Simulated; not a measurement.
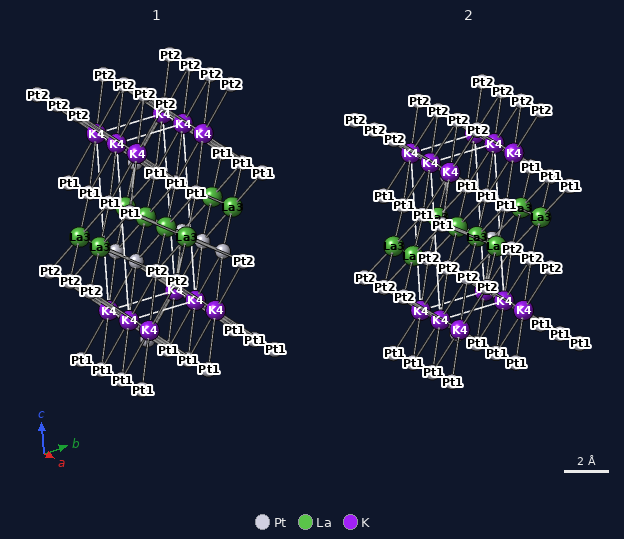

Two geometries of crystalline KLaPt2 (a generated structure, set up in R-3m), drawn at one scale. One is the start of a relaxation, the other its converged end. Style: ball-and-stick. Shown: the cell of the calculation, repeated 2 × 1 × 1 with one cell outlined, slightly off an axis.

Method: DFT, PAW plane waves, PBE. (plane-wave cutoff 420 eV; k-point mesh 7 × 7 × 7; occupations fermi dirac; smearing width 0.1 eV; no spin polarisation; cell and atoms relaxed; force threshold 0.03 eV/Å; at most 80 steps)

Q: Which of the two is the end point?

A: Structure 1 is the relaxed one. The start is a swapped structure. The largest moves relative to the cell, 0.046 Å, are those of Pt1 and Pt2. Pt1 goes along [−1 1 −3]. La and K stay in place. The drawn cell changes as follows: a = b 4.071 → 4.233 Å (+4.0 %), c 7.362 → 8.253 Å (+12.1 %), α 73.9° → 75.1°, β 106.1° → 104.9°; the volume changes by +22.1 %. Some distances before and after: Pt1–K4 3.094 → 3.370 Å, Pt1–La3 2.775 → 2.933 Å. Bond angles that change, for instance: Pt1–K4–Pt1 82.3° → 77.8°, Pt1–K4–Pt2 97.7° → 102.2°, K4–Pt1–K4 82.3° → 77.8°. The space group stays R-3m (No. 166). Over 6 accepted moves (8 points after the start) the energy falls by 176 meV per atom. The largest force component goes from 0.76 to 0.0019 eV/Å. Pressure: 12.13 GPa at the start and −0.01 GPa at the end. The SCF was repeated twice at an unchanged geometry on a basis and grid sized afresh for the cell, which shifted the energy by 1.9 meV per atom at most. The run took 65 s on 2 threads of Arm Neoverse V1, on a shared host, peak memory 0.52 GiB.
